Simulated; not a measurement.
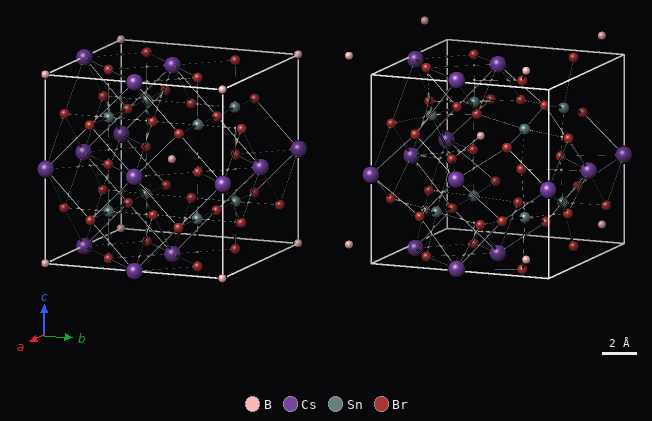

Two geometries of a defect cell of composition B$_{2}$Cs$_{6}$Sn$_{8}$Br$_{24}$, drawn at one scale. One is the start of a relaxation, the other its converged end. The picture is a ball-and-stick view of the cell of the calculation (origin shifted), seen slightly off an axis.

The calculation used DFT, PBEsol, PAW, plane waves. Set-up: plane-wave cutoff 420 eV; k-point mesh 1 × 1 × 1; mesh shifted by (0.25, 0.25, 0.25); no spin polarisation; atoms relaxed in a fixed cell; force threshold 0.03 eV/Å; at most 80 steps.

### Which geometry has the lower energy?

The right one is the relaxed one. After 43 geometry steps the energy has fallen by 4.460 eV per cell of the calculation. Largest force component: 0.19 eV/Å at the start, 0.025 eV/Å at the end. The forces were under the threshold at step 18, but the run went on from there. A B atom moves most: 2.03 Å along [2 −1 3]. By element the largest moves are B 2.03 Å, Br 1.21 Å, Cs 0.58 Å, Sn 0.29 Å. The cell doesn't change. Some distances before and after: B–Br 4.061 → 2.184 Å, B–Br 4.061 → 2.244 Å, B–Br 4.043 → 2.380 Å, B–Br 4.029 → 2.500 Å. New bonds form: B–Br (4.06 → 2.18 Å), B–Br (4.06 → 2.24 Å). Bonds break: Br–Cs (4.02 → 5.35 Å). Among the angles between lasting bonds that change: Sn–Br–Sn 179.3° → 139.1°, Sn–Br–Sn 178.6° → 142.8°, Sn–Br–Sn 179.0° → 150.4°. The run took 50 s on 1 × NVIDIA GB300 Max-Q with 8 threads of Arm Neoverse-V2, peak memory 2 GiB.
